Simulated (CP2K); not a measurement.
Consider 2-acetylthiophene at its PBE geometry (Å).

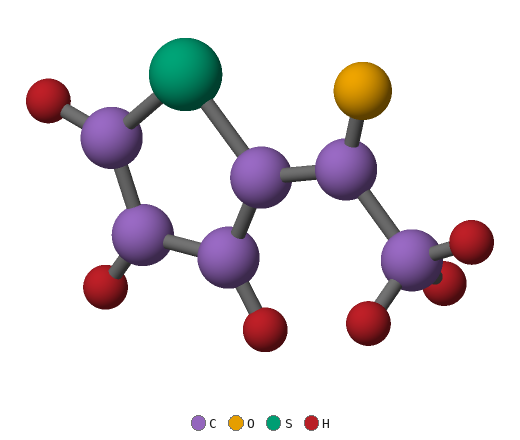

The molecule (carbon purple, oxygen orange, sulfur teal, hydrogen red).

```xyz
14

C    -2.3242   -0.2507   -0.3992
C    -1.3297   -0.4541    0.7286
O    -1.6851   -0.8703    1.8371
C     0.0807   -0.1385    0.4609
C     0.6910    0.3471   -0.6884
C     2.0869    0.5211   -0.5373
C     2.5192    0.1644    0.7264
S     1.2415   -0.3770    1.7263
H    -3.3211   -0.5362   -0.0498
H    -2.0529   -0.8589   -1.2739
H    -2.3361    0.8002   -0.7223
H     0.1456    0.5687   -1.6034
H     2.7499    0.8887   -1.3175
H     3.5343    0.1957    1.1125
```

Method: CP2K XAS_TDP, all-electron GAPW, PBEh(45%), aug-cc-pVDZ, TDA, ZORA, spin–orbit coupling.

Question: Where do the S L₂,₃-edge lines lie, and how strong are they?

Leading lines: S8 166.08 eV. The leading line of an atom is its first one with 35 % of the strongest within 2.5 eV of its lowest line over the strength cut. 

The first six lines of each atom computed with a strength over 0.0003:

| atom | energy (eV) | states | strength, one atom |
| --- | --- | --- | --- |
| S8 (bonded to 2 C) | 164.68 | 2 | 0.0020 |
|  | 165.03 | 1 | 0.0018 |
|  | 165.76 | 2 | 0.0017 |
|  | 166.08 | 1 | 0.0036 |
|  | 166.65 | 1 | 0.0008 |
|  | 166.80 | 1 | 0.0014 |

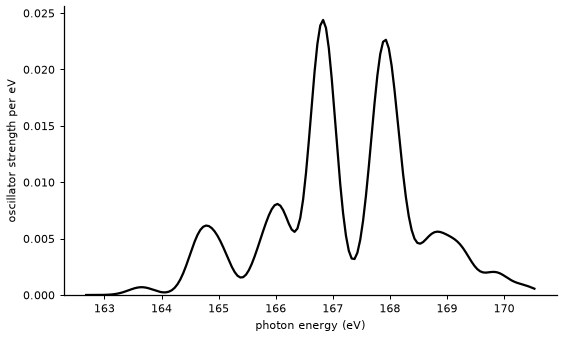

All atoms added, broadened by 0.5 eV.

Lines are vertical, at one geometry, with no vibrational structure. Without a correction of the core level, line positions, and the gaps between valence and Rydberg lines, follow the share of exact exchange. Rydberg lines, and the discretised continuum above threshold, depend on the basis and the box.

Cost of the run (CP2K, core-level spectrum, PBEh(45%), all-electron, C6H6OS, 14 atoms, basis aug-cc-pVDZ): 2.9 min of wall time on 2 threads of Arm Neoverse V1, shared host.

[Banner, clock and machine lines of the logs are left out without a mark of their own.]

[Logs are printed without paths, hosts, clocks, repeated set-up lines and the standing remarks that a program may print on its own settings, such as how far it seeks lower states.]

[Hosts, paths, dates, database ids (printed as entryN), source tags and the programs' standing remarks are cut or masked in the printed files.]
